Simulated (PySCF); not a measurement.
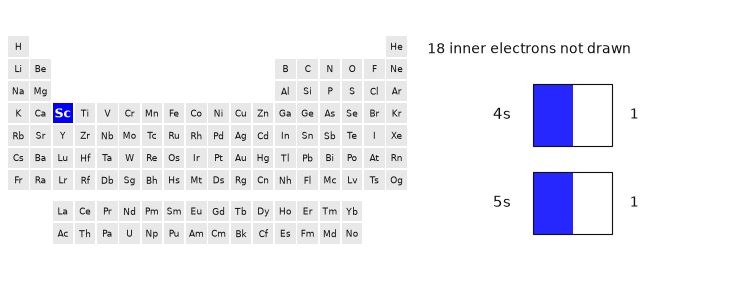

Figure 1. Left, the place of scandium in the periodic table; right, the outer shells of the nominal configuration: a box for each of the 2l + 1 orbitals, shaded by the share of the shell that is filled, with the electron count at the right.

# Sc⁺: atomic calculation

Sc⁺, configuration 1s2 2s2 2p6 3s2 3p6 4s1 5s1, multiplicity 3. Computed at this level: unrestricted r2SCAN, aug-cc-pVQZ-DK, spin-free X2C-1e, Gaussian nucleus (PySCF).

## The input
```python
from pyscf import gto, scf, dft, mp, cc
import basis_set_exchange as bse
mol = gto.M(atom="Sc 0 0 0", charge=1, spin=2, symmetry="D2h",
            basis=gto.basis.parse(bse.get_basis("aug-cc-pVQZ-DK", elements=["Sc"], fmt="nwchem")),
            nucmod="G")
mf = dft.UKS(mol, xc="R2SCAN").sfx2c1e()
mf.irrep_nelec = {'Ag': (5, 3), 'B1u': (2, 2), 'B2u': (2, 2), 'B3u': (2, 2)}
mf.kernel()
```

The script is an equivalent of what the driver set up; the driver started from orbitals of its own, so the log can be shorter than this script's would be, and it computed the properties (radii, ⟨L²⟩, response) afterwards. It held the occupations shell by shell, which the script's counts by irreducible representation don't always enforce.

## Log (extracts)
```
damping factor = 0
level_shift factor = 0
DIIS = <class 'pyscf.scf.diis.CDIIS'>
diis_start_cycle = 1
diis_space = 10
diis_damp = 0
SCF conv_tol = 1e-09
SCF conv_tol_grad = None
number electrons alpha = 11  beta = 9
XC functionals = R2SCAN
    J. W. Furness, A. D. Kaplan, J. Ning, J. P. Perdew, and J. Sun.,  J. Phys. Chem. Lett. 11, 8208-8215 (2020)
    J. W. Furness, A. D. Kaplan, J. Ning, J. P. Perdew, and J. Sun.,  J. Phys. Chem. Lett. 11, 9248-9248 (2020)
    J. W. Furness, A. D. Kaplan, J. Ning, J. P. Perdew, and J. Sun.,  J. Phys. Chem. Lett. 11, 8208-8215 (2020)
    J. W. Furness, A. D. Kaplan, J. Ning, J. P. Perdew, and J. Sun.,  J. Phys. Chem. Lett. 11, 9248-9248 (2020)
cycle= 1 E= -763.523748928868  delta_E= -0.00272  |g|= 0.00757  |ddm|= 1.53
cycle= 2 E= -763.523762868908  delta_E= -1.39e-05  |g|= 0.00122  |ddm|= 0.166
cycle= 3 E= -763.523763403357  delta_E= -5.34e-07  |g|= 0.000456  |ddm|= 0.0229
cycle= 4 E= -763.523763455786  delta_E= -5.24e-08  |g|= 3.32e-05  |ddm|= 0.00592
cycle= 5 E= -763.523763456943  delta_E= -1.16e-09  |g|= 5.85e-07  |ddm|= 0.00218
cycle= 6 E= -763.523763456944  delta_E= -7.96e-13  |g|= 7.91e-08  |ddm|= 3.24e-05
converged SCF energy = -763.523763456944  <S^2> = 2.0003386  2S+1 = 3.0002257
```

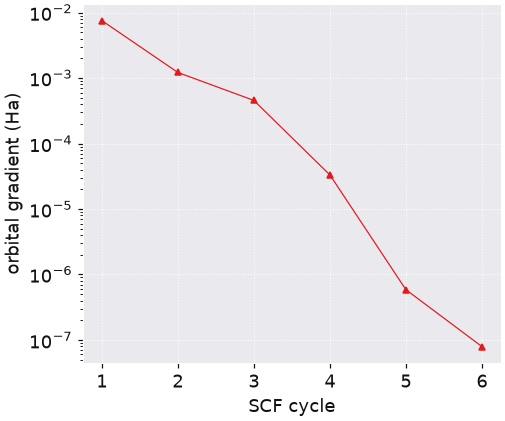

Figure 2. Convergence: orbital gradient against the SCF cycle. The residual falls at every step. It goes from 0.0076 to 7.9×10⁻⁸ in 6 steps.

## Summary

| quantity | value |
| --- | --- |
| outcome | converged |
| total energy | −763.523763 hartree |
| ⟨S²⟩ | 2.000 |
| SCF iterations | 6 |
| hardware | 1 CPU thread, shared host |
| CPU time | 11 s (integrals apart) |

## Notes

The driver held the occupations shell by shell, and empty d and p levels lie below the filled 5s. The script shown fixes the counts by irreducible representation only, so by itself it can fall to another configuration. This is not the ground configuration of the species.
